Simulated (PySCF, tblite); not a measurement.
**C₆H₁₀BNS: geometry, infrared bands and NMR shifts**

Wanted: the infrared bands and NMR shifts of C₆H₁₀BNS (`CC#CCC#[N+][BH2-]SC`), by calculation.

The runs use tblite 0.8.0 and PySCF 2.14.0, with density-fitted response routines of our own; the level of theory stands in each step. All values are computed, except where a source is named. Atoms are numbered from 0 throughout.

### Step 1. The molecule as given

19 atoms, charge 0, multiplicity 1; geometry from: force field or distance geometry start.

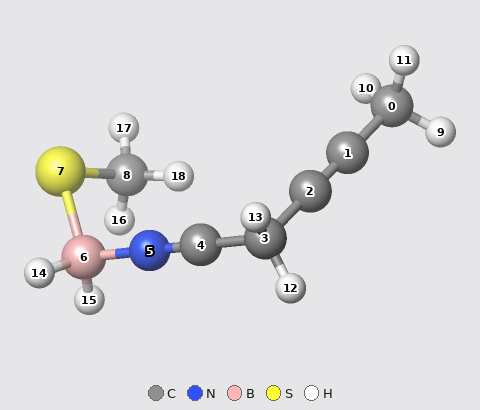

As it starts; carbon grey, nitrogen blue, boron pink, sulfur yellow, hydrogen white, atoms numbered.

### Step 2. Optimising the geometry with GFN2-xTB

The job: settings as JSON, then the geometry in Å.

```
{"job": {"kind": "relax", "xc": "GFN2-xTB", "basis": "xTB"}, "charge": 0, "multiplicity": 1}
C     -2.784600    -2.186800     1.218800
C     -2.275200    -1.330900     0.139100
C     -1.828500    -0.639300    -0.729100
C     -1.310600     0.222100    -1.809100
C     -0.031300     0.784000    -1.373000
N      0.976300     1.233800    -1.044800
B      2.280100     1.806500    -0.599700
S      2.216300     2.177500     1.272300
C      2.267700     0.426100     1.795300
H     -2.937400    -3.217600     0.843100
H     -2.078200    -2.197900     2.063800
H     -3.771100    -1.785900     1.569100
H     -1.165700    -0.391000    -2.707200
H     -2.024300     1.032200    -2.014300
H      2.483100     2.825900    -1.183500
H      3.154300     1.034700    -0.822800
H      3.200700    -0.048100     1.446000
H      2.235000     0.382000     2.902300
H      1.383500    -0.117900     1.403300
```

Command:

```bash
$ OMP_NUM_THREADS=1 python probes_run.py task.json out
```

One launch serves the whole session: the jobs run in the order shown.

Standard output:

```text
step      E/eV     max force
  0    -687.59083    1.041
  1    -687.62245    2.264
  2    -687.67787    0.564
  3    -687.69335    0.289
  4    -687.70630    0.264
  5    -687.71102    0.942
  6    -687.72293    0.249
  7    -687.73061    0.254
  8    -687.73759    0.197
  9    -687.74084    0.151
 10    -687.74458    0.125
 11    -687.74691    0.143
 12    -687.74887    0.103
 13    -687.75063    0.133
 14    -687.75251    0.121
 15    -687.75422    0.138
 16    -687.75587    0.117
 17    -687.75751    0.102
 18    -687.75911    0.099
 19    -687.76052    0.127
 20    -687.76167    0.117
 21    -687.76266    0.080
 22    -687.76367    0.085
 23    -687.76470    0.090
 24    -687.76570    0.093
 25    -687.76660    0.078
 26    -687.76732    0.077
 27    -687.76787    0.070
 28    -687.76838    0.068
 29    -687.76889    0.071
 30    -687.76939    0.089
 31    -687.76988    0.075
 32    -687.77038    0.064
 33    -687.77092    0.061
 34    -687.77142    0.063
 35    -687.77180    0.064
 36    -687.77208    0.041
 37    -687.77235    0.043
 38    -687.77269    0.051
 39    -687.77314    0.077
 40    -687.77364    0.083
 41    -687.77410    0.068
 42    -687.77450    0.047
 43    -687.77484    0.043
 44    -687.77511    0.043
 45    -687.77534    0.047
 46    -687.77555    0.051
 47    -687.77577    0.047
 48    -687.77600    0.037
 49    -687.77623    0.038
 50    -687.77647    0.051
 51    -687.77674    0.056
 52    -687.77701    0.059
 53    -687.77726    0.039
 54    -687.77745    0.030
 55    -687.77765    0.036
 56    -687.77790    0.051
 57    -687.77825    0.061
 58    -687.77867    0.047
 59    -687.77904    0.035
 60    -687.77930    0.034
 61    -687.77954    0.046
 62    -687.77987    0.048
 63    -687.78037    0.056
 64    -687.78100    0.059
 65    -687.78160    0.060
 66    -687.78207    0.059
 67    -687.78252    0.054
 68    -687.78298    0.043
 69    -687.78340    0.053
 70    -687.78370    0.056
 71    -687.78394    0.047
 72    -687.78422    0.049
 73    -687.78463    0.050
 74    -687.78544    0.052
 75    -687.78603    0.056
 76    -687.78657    0.063
 77    -687.78706    0.070
 78    -687.78778    0.058
 79    -687.78853    0.059
 80    -687.78925    0.082
 81    -687.78963    0.045
 82    -687.78991    0.038
 83    -687.79013    0.029
 84    -687.79044    0.031
 85    -687.79068    0.041
 86    -687.79087    0.029
 87    -687.79105    0.028
 88    -687.79127    0.045
 89    -687.79154    0.032
 90    -687.79180    0.058
 91    -687.79198    0.027
 92    -687.79212    0.027
 93    -687.79226    0.035
 94    -687.79241    0.044
 95    -687.79251    0.027
 96    -687.79259    0.023
 97    -687.79266    0.028
 98    -687.79275    0.035
 99    -687.79285    0.042
100    -687.79292    0.026
101    -687.79297    0.022
102    -687.79303    0.023
103    -687.79312    0.047
104    -687.79328    0.075
105    -687.79353    0.069
106    -687.79381    0.088
107    -687.79409    0.094
108    -687.79439    0.117
109    -687.79484    0.063
110    -687.79563    0.110
111    -687.79670    0.079
112    -687.79757    0.071
113    -687.79808    0.063
114    -687.79854    0.063
115    -687.79915    0.064
116    -687.79989    0.057
117    -687.80068    0.074
118    -687.80118    0.078
119    -687.80178    0.053
120    -687.80227    0.042
121    -687.80269    0.036
122    -687.80295    0.026
123    -687.80306    0.017
124    -687.80312    0.013
125    -687.80317    0.018
126    -687.80320    0.014
127    -687.80324    0.013
128    -687.80327    0.014
129    -687.80332    0.014
130    -687.80335    0.014
131    -687.80338    0.011
132    -687.80339    0.010
133    -687.80340    0.011
134    -687.80342    0.012
135    -687.80344    0.009
```

The steps of the relaxation: (not every step is listed)

| step | energy from step 0 (eV) | largest force (eV/Å) |
| --- | --- | --- |
| 0 | 0.0000 | 1.0405 |
| 1 | -0.0316 | 2.2645 |
| 2 | -0.0870 | 0.5643 |
| 3 | -0.1025 | 0.2891 |
| 4 | -0.1155 | 0.2635 |
| 5 | -0.1202 | 0.9418 |
| 6 | -0.1321 | 0.2485 |
| 7 | -0.1398 | 0.2540 |
| 8 | -0.1468 | 0.1972 |
| 20 | -0.1708 | 0.1171 |
| 32 | -0.1796 | 0.0635 |
| 44 | -0.1843 | 0.0425 |
| 56 | -0.1871 | 0.0507 |
| 68 | -0.1921 | 0.0435 |
| 80 | -0.1984 | 0.0822 |
| 92 | -0.2013 | 0.0267 |
| 104 | -0.2024 | 0.0749 |
| 116 | -0.2091 | 0.0570 |
| 128 | -0.2124 | 0.0136 |
| 130 | -0.2125 | 0.0145 |
| 131 | -0.2125 | 0.0110 |
| 132 | -0.2126 | 0.0104 |
| 133 | -0.2126 | 0.0106 |
| 134 | -0.2126 | 0.0118 |
| 135 | -0.2126 | 0.0085 |

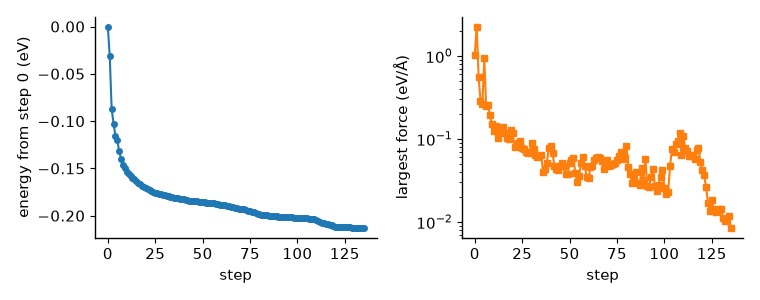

Energy and force, step by step.

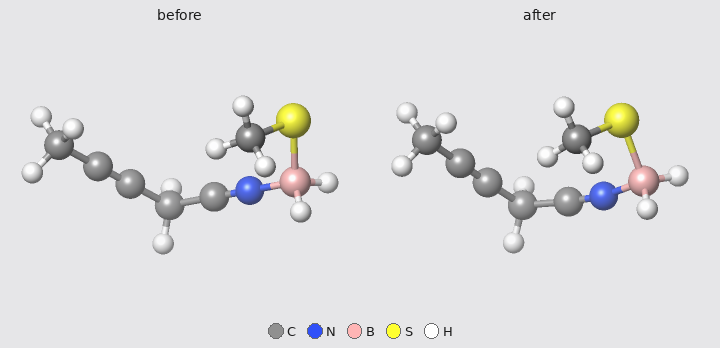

The geometry before (left) and after (right).

Distances of close pairs at the start and the end, largest changes first:

| bond | before (Å) | after (Å) | change (Å) |
| --- | --- | --- | --- |
| C0–H11 | 1.121 | 1.089 | -0.032 |
| C3–C4 | 1.464 | 1.437 | -0.027 |
| C0–C1 | 1.469 | 1.443 | -0.026 |
| C8–H17 | 1.108 | 1.085 | -0.023 |
| C8–H18 | 1.110 | 1.088 | -0.021 |
| C0–H9 | 1.108 | 1.089 | -0.018 |
| N5–B6 | 1.492 | 1.474 | -0.018 |
| C8–H16 | 1.103 | 1.086 | -0.017 |

The next job starts from the end point, and lists it.

### Step 3. Harmonic vibrations with GFN2-xTB

The job: settings as JSON, then the geometry in Å.

```
{"job": {"kind": "ir", "xc": "GFN2-xTB", "basis": "xTB"}, "charge": 0, "multiplicity": 1}
C     -2.263258    -1.951061     1.407222
C     -1.910542    -1.167874     0.247478
C     -1.640473    -0.519618    -0.723350
C     -1.251792     0.295896    -1.868940
C      0.043129     0.857252    -1.597826
N      1.064247     1.279347    -1.271741
B      2.278501     1.770149    -0.596075
S      1.672199     1.874243     1.223891
C      1.651387     0.106907     1.664437
H     -2.297960    -3.009182     1.150615
H     -1.519802    -1.798546     2.188833
H     -3.238201    -1.642076     1.781869
H     -1.213108    -0.314502    -2.778319
H     -1.972898     1.107721    -2.016922
H      2.523760     2.855537    -0.993041
H      3.130918     0.956947    -0.726634
H      2.629715    -0.325911     1.475728
H      1.413678     0.042216     2.721360
H      0.890697    -0.408195     1.081054
```

Standard output:

```text
mode    cm-1     km/mol
  1     -27.0      0.08
  2      -3.7      3.28
  3      42.5      1.10
  4      59.7      3.08
  5      95.3      2.71
  6     137.3      0.27
  7     162.8      0.54
  8     210.8      8.47
  9     233.0      6.84
 10     248.7      5.62
 11     292.0      1.63
 12     298.1      0.12
 13     317.4      0.79
 14     347.9     14.28
 15     476.0     14.40
 16     563.2      5.75
 17     706.8      1.85
 18     722.3     14.77
 19     754.3      3.18
 20     780.8      1.74
 21     877.1     10.26
 22     912.6      3.49
 23     944.5      0.13
 24     961.5     19.78
 25     978.0     68.39
 26    1020.0      0.90
 27    1024.4     10.29
 28    1051.2     92.86
 29    1109.6      0.89
 30    1147.9     26.26
 31    1189.8     13.22
 32    1259.5     32.69
 33    1317.2      6.90
 34    1378.4     11.10
 35    1388.6     10.15
 36    1445.4      6.40
 37    1446.5      6.48
 38    1461.7      3.72
 39    1470.8      1.77
 40    2351.7     95.04
 41    2415.8     24.65
 42    2492.6    136.18
 43    2543.6    117.12
 44    2920.0      5.04
 45    2934.8      5.50
 46    2997.6     10.49
 47    3011.3     16.04
 48    3012.3     12.34
 49    3017.8     16.41
 50    3019.9     15.43
 51    3049.7      9.49
```

Which atoms move in the most intense modes:

| cm⁻¹ | km/mol | atoms |
| --- | --- | --- |
| 978 | 68.4 | H14 42 %, H15 34 %, B6 16 % |
| 1051 | 92.9 | N5 29 %, C3 25 %, C4 15 %, H13 11 % |
| 1148 | 26.3 | H15 47 %, H14 45 % |
| 1260 | 32.7 | C3 43 %, H12 19 %, H13 17 % |
| 2352 | 95.0 | C4 58 %, N5 40 % |
| 2416 | 24.6 | C1 49 %, C2 48 % |
| 2493 | 136.2 | H15 92 % |
| 2544 | 117.1 | H14 91 % |

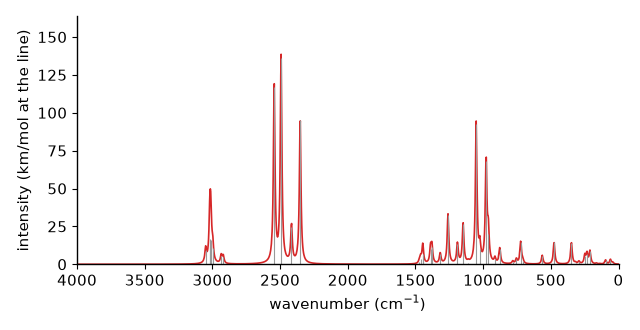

The infrared spectrum from these modes, unscaled. Lines are broadened to a width of 14 cm⁻¹ (Lorentzian).

### Step 4. Nuclear shieldings: PBE0/pcSseg-1

Settings changed since step 3:

```diff
@@ -1,2 +1,2 @@
-{"job": {"kind": "ir", "xc": "GFN2-xTB", "basis": "xTB"}, "charge": 0, "multiplicity": 1}
+{"job": {"kind": "nmr", "xc": "PBE0", "basis": "pcSseg-1"}, "charge": 0, "multiplicity": 1}
 C     -2.263258    -1.951061     1.407222
```

Level: GIAO PBE0/pcSseg-1 NMR shielding, non-relativistic, gas phase.

Standard output:

```text
coarse grid: 16488 points
cycle   1  E = -711.6372466922  dE =  1.231e+00  |g| = 5.660e-01  |ddm| = 4.308e+00
cycle   2  E = -711.4118639189  dE =  2.254e-01  |g| = 1.137e+00  |ddm| = 1.802e+00
cycle   3  E = -711.7269081605  dE = -3.150e-01  |g| = 1.961e-01  |ddm| = 1.136e+00
cycle   4  E = -711.7345186655  dE = -7.611e-03  |g| = 8.098e-02  |ddm| = 2.224e-01
cycle   5  E = -711.7358208746  dE = -1.302e-03  |g| = 2.790e-02  |ddm| = 7.064e-02
cycle   6  E = -711.7359851928  dE = -1.643e-04  |g| = 1.074e-02  |ddm| = 2.746e-02
cycle   7  E = -711.7360122516  dE = -2.706e-05  |g| = 2.383e-03  |ddm| = 9.400e-03
cycle   8  E = -711.7360136966  dE = -1.445e-06  |g| = 4.358e-04  |ddm| = 3.207e-03
final grid: 154920 points
cycle   9  E = -711.7904220990  dE = -4.309e-05  |g| = 9.599e-03  |ddm| = 5.060e-02
cycle  10  E = -711.7904127469  dE =  9.352e-06  |g| = 1.142e-02  |ddm| = 2.007e-02
cycle  11  E = -711.7904452325  dE = -3.249e-05  |g| = 1.791e-03  |ddm| = 1.170e-02
cycle  12  E = -711.7904458739  dE = -6.414e-07  |g| = 6.124e-04  |ddm| = 1.437e-03
cycle  13  E = -711.7904459532  dE = -7.921e-08  |g| = 1.623e-04  |ddm| = 6.070e-04
cycle  14  E = -711.7904459582  dE = -5.020e-09  |g| = 8.133e-05  |ddm| = 1.696e-04
cycle  15  E = -711.7904459597  dE = -1.502e-09  |g| = 2.667e-05  |ddm| = 7.644e-05
cycle  16  E = -711.7904459599  dE = -1.717e-10  |g| = 3.544e-06  |ddm| = 2.457e-05
converged SCF energy = -711.7904459599

GIAO shielding tensors (ppm)
atom      isotropic    diamagn.    paramagn.     s11        s22        s33       span
  0 C      182.327     253.668     -71.341    173.927    175.229    197.825     23.898
  1 C       94.584     265.369    -170.786      6.188     10.588    266.975    260.787
  2 C      115.530     266.884    -151.354     32.634     40.013    273.945    241.311
  3 C      175.421     255.801     -80.380    163.720    177.034    185.509     21.788
  4 C       63.317     273.662    -210.345    -22.445    -11.492    223.887    246.331
  5 N       31.184     332.891    -301.706   -136.035    -95.616    325.204    461.240
  6 B      128.057     192.683     -64.625    117.983    129.068    137.121     19.138
  7 S      560.775    1058.832    -498.056    464.304    542.904    675.118    210.815
  8 C      166.963     254.108     -87.145    150.328    164.371    186.191     35.863
  9 H       29.712      27.244       2.467     24.630     27.521     36.984     12.354
 10 H       29.575      33.049      -3.474     23.853     29.327     35.545     11.691
 11 H       29.620      26.501       3.119     24.580     27.398     36.883     12.303
 12 H       28.099      27.592       0.506     22.789     26.476     35.031     12.242
 13 H       27.995      27.677       0.317     23.001     26.360     34.622     11.621
 14 H       29.280      29.615      -0.334     25.020     28.839     33.982      8.962
 15 H       29.268      31.076      -1.808     25.515     29.197     33.092      7.577
 16 H       29.623      32.044      -2.421     24.861     27.338     36.670     11.809
 17 H       29.769      32.319      -2.550     25.065     26.959     37.282     12.217
 18 H       29.208      37.973      -8.765     22.443     28.285     36.896     14.453
```

It took 91 s on 1 thread of Arm Neoverse N1, shared host; peak memory 0.94 GiB.

Shifts follow as δ = σ(reference) − σ, with reference shieldings (ppm) from runs at the same level and on the same kind of geometry: 1H TMS 31.72, 13C TMS 186.9, 15N NH3 267.7, 11B BF3·OEt2 100.1, 33S CS2 504. The references are single molecules in the gas phase, so shifts against H2O, NH3, PH3, H3PO4 or CFCl3 are not on the usual liquid scales and can be off by tens of ppm. Atoms listed in one row are averaged.

| atoms | environment | σ (ppm) | δ (ppm) | δ scaled to CDCl3 |
| --- | --- | --- | --- | --- |
| C4 | nitrilium-type carbon | 63.3 | 123.6 | 118.7 |
| C1 | alkyne carbon | 94.6 | 92.3 | 88.2 |
| C2 | alkyne carbon | 115.5 | 71.4 | 67.8 |
| C8 | methyl carbon bonded to S | 167.0 | 20.0 | 13.2 |
| C3 | sp3 CH2 α to a nitrile | 175.4 | 11.5 | 9.3 |
| C0 | propargylic methyl carbon | 182.3 | 4.6 | 2.6 |
| H12, H13 | hydrogen on an sp3 CH2 α to a nitrile | 28.05 | 3.67 | 3.57 |
| H14, H15 | hydrogen on a boron bonded to N, S | 29.27 | 2.44 | – |
| H16, H17, H18 | hydrogen on a methyl carbon bonded to S | 29.53 | 2.18 | 2.16 |
| H9, H10, H11 | hydrogen on a propargylic methyl carbon | 29.64 | 2.08 | 2.07 |
| N5 | donor nitrogen of a Lewis adduct | 31.2 | 236.5 | – |
| B6 | boron bonded to N, S, 2 H | 128.1 | -28.0 | – |
| S7 | sulfur bonded to C, B | 561 | -57 | – |

The scaled column applies a straight-line fit of computed shieldings to shifts measured in CDCl3, with any fitted terms for Cl, Br or S neighbours (root-mean-square error 0.16 ppm for H, 1.9 ppm for C).

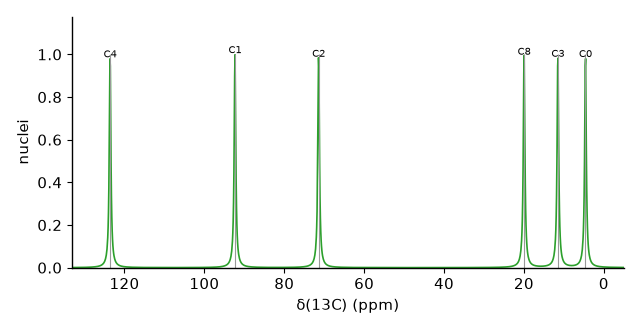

13C lines at the computed shifts, without couplings. Lines are broadened to a width of 0.48 ppm (Lorentzian).

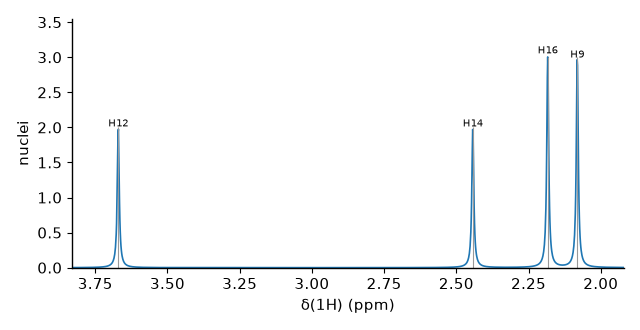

1H lines at the computed shifts, without couplings. Lines are broadened to a width of 0.01 ppm (Lorentzian).

Charges from the same density, by scheme (e):

| atoms | Mulliken | IAO | Hirshfeld | ESP fit |
| --- | --- | --- | --- | --- |
| C0 | -0.18 | -0.44 | -0.09 | -0.44 |
| C1 | -0.16 | 0.00 | -0.02 | 0.02 |
| C2 | -0.15 | -0.09 | -0.06 | -0.06 |
| C3 | -0.11 | -0.29 | -0.01 | -0.43 |
| C4 | 0.27 | 0.23 | 0.18 | 0.40 |
| N5 | -0.28 | 0.03 | 0.00 | -0.11 |
| B6 | -0.01 | -0.32 | -0.05 | -0.09 |
| S7 | -0.26 | -0.05 | -0.13 | -0.28 |
| C8 | -0.40 | -0.50 | -0.14 | -0.41 |

ESP fit charges:

C0 -0.44; C1 0.02; C2 -0.06; C3 -0.43; C4 0.40; N5 -0.11; B6 -0.09; S7 -0.28; C8 -0.41; H9 0.17; H10 0.17; H11 0.18; H12 0.23; H13 0.24; H14 -0.02; H15 -0.03; H16 0.15; H17 0.17; H18 0.15

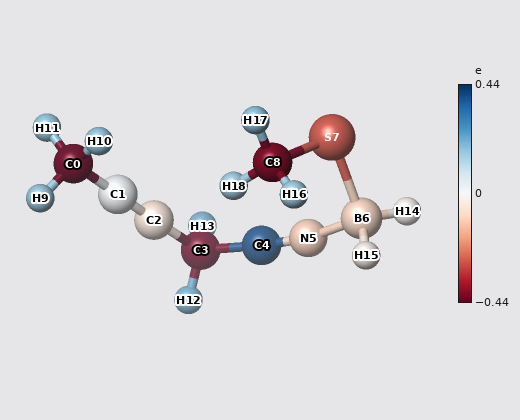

ESP fit charges, as colours on the atoms.

Mayer bond orders: C0–C1 1.23, C1–C2 2.57, C2–C3 1.11, C3–C4 1.04, C4–N5 2.58, N5–B6 0.72, B6–S7 0.87, S7–C8 1.01.

### Step 5. What came out

```
                                                              quantity                                   value
                             strongest single infrared mode (GFN2-xTB)                   2493 cm⁻¹, 136 km/mol
                                          zero-point energy (GFN2-xTB)                           89.5 kcal/mol
                                13C shifts against TMS (PBE0/pcSseg-1)  123.6, 92.3, 71.4, 20.0, 11.5, 4.6 ppm
1H shifts against TMS (PBE0/pcSseg-1, means over atoms taken as alike)              3.67, 2.44, 2.18, 2.08 ppm
                                15N shifts against NH3 (PBE0/pcSseg-1)                               236.5 ppm
                           11B shifts against BF3·OEt2 (PBE0/pcSseg-1)                               -28.0 ppm
                                33S shifts against CS2 (PBE0/pcSseg-1)                                 -57 ppm
```

Relaxing lowered the energy by 0.213 eV in 135 steps; the close pair that moved most is C0–H11, from 1.121 to 1.089 Å. The lowest mode is imaginary (27i cm⁻¹), so the xTB geometry is not a minimum. The strongest single mode, at 2493 cm⁻¹, moves mainly H15. GFN2-xTB is a fitted tight-binding method: band positions and strengths are rough. Its intensities can rank the bands wrongly. At PBE0/pcSseg-1: The widest tensor belongs to N5: span 461 ppm, with a paramagnetic part of -302 ppm.
